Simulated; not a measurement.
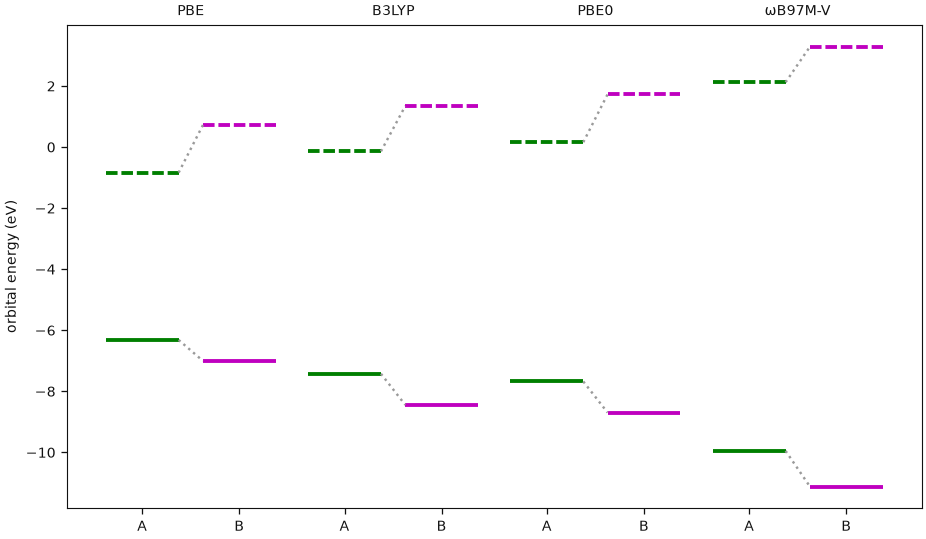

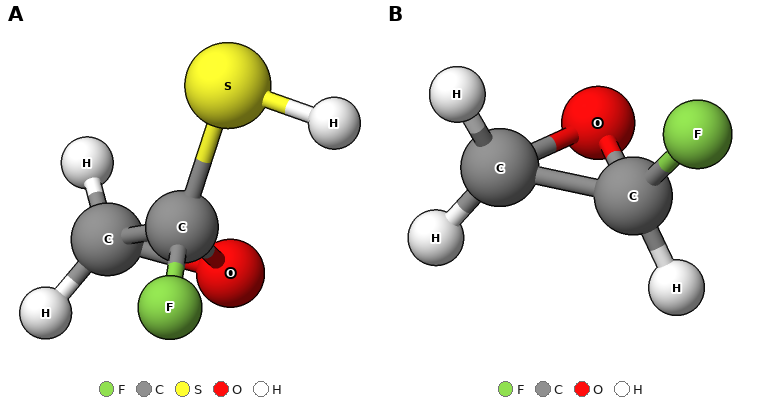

One change: A, C₂H₃FOS (SMILES F[C@]1(S)CO1), becomes B, C₂H₃FO (SMILES F[C@H]1CO1). SH on C is replaced by H. HOMO (solid) and LUMO (dashed) computed in def2-TZVPP at PBE0-D4/def2-TZVP geometries, both minima by their frequencies, gas phase. Empty levels above zero depend strongly on the basis.

> What does the change do to HOMO and LUMO?

PBE: the HOMO falls by 0.68 eV, the LUMO rises by 1.56 eV, and the separation goes from 5.48 to 7.72 eV. B3LYP: the HOMO falls by 1.02 eV, the LUMO rises by 1.48 eV, and the separation goes from 7.28 to 9.79 eV. PBE0: the HOMO falls by 1.02 eV, the LUMO rises by 1.57 eV, and the separation goes from 7.84 to 10.42 eV. ωB97M-V: the HOMO falls by 1.17 eV, the LUMO rises by 1.16 eV, and the separation goes from 12.07 to 14.40 eV.

> Do the functionals agree on the effect?

They agree on the direction for both levels; the HOMO shift lies between −1.17 and −0.68 eV and the LUMO shift between 1.16 and 1.57 eV, while the separations themselves differ by up to 6.7 eV between functionals.
